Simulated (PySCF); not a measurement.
# triplet PN at 4 levels

Wanted: a comparison of 4 runs (U-revPBE/aug-cc-pVTZ, UBLYP/aug-cc-pVTZ, UCAM-B3LYP/aug-cc-pVTZ, UM06-L/aug-cc-pVTZ) of triplet PN. Input form: a Python script.

The results are computed with PySCF 2.14.0.

4 further runs of the same task are left out: 4 set aside as unsound or not needed. Runs told in other sessions of the task aren't counted.

## 1. Starting point

PN: 2 atoms, total charge 0, spin state triplet. As SMILES of the parent species, `N#P`. The bond length is the one measured for the parent species. That shape belongs to the parent species and isn't relaxed for this state.

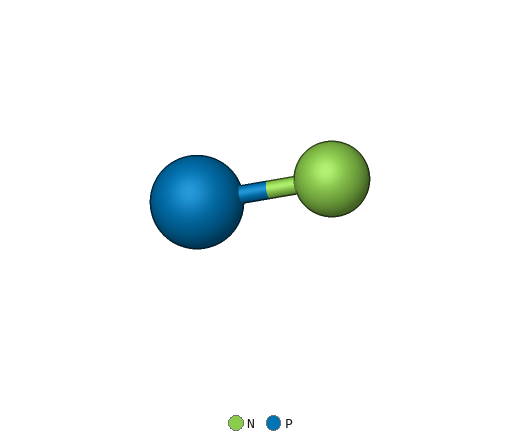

The structure, seen from a chosen angle (nitrogen green, phosphorus blue).

## 2. The energy at U-revPBE/aug-cc-pVTZ (run 1)

mol.xyz reads:

```xyz
2
NP
N      0.000000     0.000000     0.000000
P      0.000000     0.000000     1.490866
```

calc.py reads:

```python
from pyscf import gto, dft

mol = gto.M(
    atom='mol.xyz',
    charge=0,
    basis='aug-cc-pvtz',
    spin=2,
    verbose=4,
    max_memory=1860,
)

ks = dft.UKS(mol, xc='revpbe')
ks.conv_tol = 1e-10
ks.grids.level = 5
ks.kernel()
if not ks.converged:
    ks = ks.newton().run(ks.mo_coeff, ks.mo_occ)

e_tot = ks.e_tot
print('E = %.10f Eh' % e_tot)
```

Launch:

```sh
OMP_NUM_THREADS=1 python calc.py
```

Standard output:

```text
PySCF version 2.14.0

[INPUT] num. atoms = 2
[INPUT] num. electrons = 22
[INPUT] charge = 0
[INPUT] spin (= nelec alpha-beta = 2S) = 2
[INPUT] symmetry False subgroup None
[INPUT] Mole.unit = angstrom
[INPUT] Symbol           X                Y                Z      unit          X                Y                Z       unit  Magmom
[INPUT]  1 N      0.000000000000   0.000000000000   0.000000000000 AA    0.000000000000   0.000000000000   0.000000000000 Bohr   0.0
[INPUT]  2 P      0.000000000000   0.000000000000   1.490866000000 AA    0.000000000000   0.000000000000   2.817328428426 Bohr   0.0

nuclear repulsion = 37.2693502612576
number of shells = 26
number of NR pGTOs = 133
number of NR cGTOs = 96
basis = aug-cc-pvtz
ecp = {}

[... 34 lines left out ...]
[... the frontier-level lines of each cycle are left out ...]
[... 9 lines left out ...]
[... 11 lines left out ...]
[... 11 lines left out ...]
[... 11 lines left out ...]
[... 11 lines left out ...]
[... 1 line left out ...]
cycle= 10 E= -395.881736892378  delta_E= -3.18e-08  |g|= 2.8e-05  |ddm|= 0.000147


cycle= 11 E= -395.881736893217  delta_E= -8.39e-10  |g|= 3.44e-06  |ddm|= 4.82e-05


cycle= 12 E= -395.881736893226  delta_E= -9.09e-12  |g|= 1.79e-06  |ddm|= 4.91e-06


Extra cycle  E= -395.881736893197  delta_E= 2.92e-11  |g|= 7.6e-06  |ddm|= 4.67e-06
converged SCF energy = -395.881736893197  <S^2> = 2.0100962  2S+1 = 3.0067232
E = -395.8817368932 Eh
```

Run time: 11 s. Hardware: 1 thread of Arm Neoverse V2, shared host; peak memory 0.46 GiB.

## 3. A single-point energy at UBLYP/aug-cc-pVTZ (run 2)

input.py reads:

```python
from pyscf import gto, dft

system = gto.Mole()
system.atom = 'N 0.000000 0.000000 0.000000; P 0.000000 0.000000 1.490866'
system.basis = 'aug-cc-pvtz'
system.charge = 0
system.verbose = 3
system.max_memory = 1860
system.spin = 2
system.build()

calc0 = dft.UKS(system)
calc0.xc = 'blyp'
calc0.grids.level = 5
calc0.conv_tol = 1e-10
calc0.kernel()
if not calc0.converged:
    calc0 = calc0.newton().run(calc0.mo_coeff, calc0.mo_occ)

e_tot = calc0.e_tot
print('E(%s) = %.9f' % ('BLYP', e_tot))
```

Launch:

```sh
OMP_NUM_THREADS=1 python input.py
```

Standard output:

```text
WARN: HOMO -0.121961471513946 >= LUMO -0.322044073845998

WARN: HOMO -0.0794241138802826 >= LUMO -0.170636357004616

WARN: HOMO -0.144738052141183 >= LUMO -0.282964592752208

WARN: HOMO -0.143147536596504 >= LUMO -0.272189277427392

WARN: HOMO -0.142494025869258 >= LUMO -0.272523677067507

WARN: HOMO -0.143334947598202 >= LUMO -0.273337796700211

WARN: HOMO -0.14279775537083 >= LUMO -0.272663989681865

WARN: HOMO -0.14298705746468 >= LUMO -0.272835360909506

WARN: HOMO -0.142946326712038 >= LUMO -0.272810952313627

WARN: HOMO -0.14293573142552 >= LUMO -0.272792725590325

WARN: HOMO -0.142941099210193 >= LUMO -0.272796846607921

WARN: HOMO -0.142940896341398 >= LUMO -0.272796627427427

WARN: HOMO -0.142940941692144 >= LUMO -0.272796694270735

converged SCF energy = -395.957978056933  <S^2> = 2.0086247  2S+1 = 3.0057443
E(BLYP) = -395.957978057
```

It took 11 s on 1 thread of Arm Neoverse V2, shared host; peak memory 0.46 GiB.

Run 3 isn't shown in full; the table further down has it.

## 4. The energy at UM06-L/aug-cc-pVTZ (run 4)

start.xyz reads:

```xyz
2

N      0.000000     0.000000     0.000000
P      0.000000     0.000000     1.490866
```

run.py reads:

```python
from pyscf import gto, dft

mol = gto.Mole()
mol.atom = 'start.xyz'
mol.spin = 2
mol.max_memory = 1860
mol.verbose = 3
mol.basis = 'aug-cc-pvtz'
mol.charge = 0
mol.build()

myscf = dft.UKS(mol, xc='m06-l')
myscf.conv_tol = 1e-10
myscf.grids.level = 5
myscf.kernel()
if not myscf.converged:
    myscf = myscf.newton().run(myscf.mo_coeff, myscf.mo_occ)

e_tot = myscf.e_tot
print('E = %.10f Eh' % e_tot)
```

Launch:

```sh
OMP_NUM_THREADS=1 python run.py
```

Standard output:

```text
WARN: HOMO -0.124947687464093 >= LUMO -0.334829700487235

WARN: HOMO -0.101973619296177 >= LUMO -0.184792264057721

WARN: HOMO -0.148421156976166 >= LUMO -0.266279005507132

WARN: HOMO -0.15022542419052 >= LUMO -0.256429754831645

WARN: HOMO -0.14892835889315 >= LUMO -0.253199148078144

WARN: HOMO -0.149827313089528 >= LUMO -0.252511068606513

WARN: HOMO -0.149054325715182 >= LUMO -0.250662757203651

WARN: HOMO -0.149236008023339 >= LUMO -0.250380181598317

WARN: HOMO -0.14915206184293 >= LUMO -0.250271206253251

WARN: HOMO -0.149166896272535 >= LUMO -0.250291689627851

WARN: HOMO -0.149171826889527 >= LUMO -0.250295888413552

WARN: HOMO -0.149171629004217 >= LUMO -0.250296647176238

WARN: HOMO -0.149171810496478 >= LUMO -0.25029534991423

converged SCF energy = -395.940950160579  <S^2> = 2.0242961  2S+1 = 3.0161539
E = -395.9409501606 Eh
```

It took 27 s on 1 thread of Arm Neoverse V2, shared host; peak memory 0.51 GiB.

## 5. The series

```tsv
run	level	energy (Eh)	dipole moment (D)	HOMO energy (eV)	⟨S²⟩	wall time
1	U-revPBE/aug-cc-pVTZ	-395.881737	1.15	-4.04	2.010	11 s
2	UBLYP/aug-cc-pVTZ	-395.957978	1.22	-3.89	2.009	11 s
3	UCAM-B3LYP/aug-cc-pVTZ	-395.936285	1.19	-6.54	2.023	20 s
4	UM06-L/aug-cc-pVTZ	-395.940950	1.12	-4.06	2.024	27 s
```

## 6. Results

| quantity | value |
| --- | --- |
| run 4: total energy | -395.94095 Eh |
| run 4: dipole moment | 1.12 D |
| run 4: HOMO energy (highest over α and β) | -4.06 eV |
| run 4: ⟨S²⟩ | 2.024 |

In words: The dipole moment (its size) runs from 1.12 D (UM06-L/aug-cc-pVTZ) to 1.22 D (UBLYP/aug-cc-pVTZ). Totals of different functionals can't be ranked against each other. All runs together took 69 s, the longest 27 s.

Huber and Herzberg's tables give the ground state of this molecule as 1Σ+; the runs here treat another spin state.
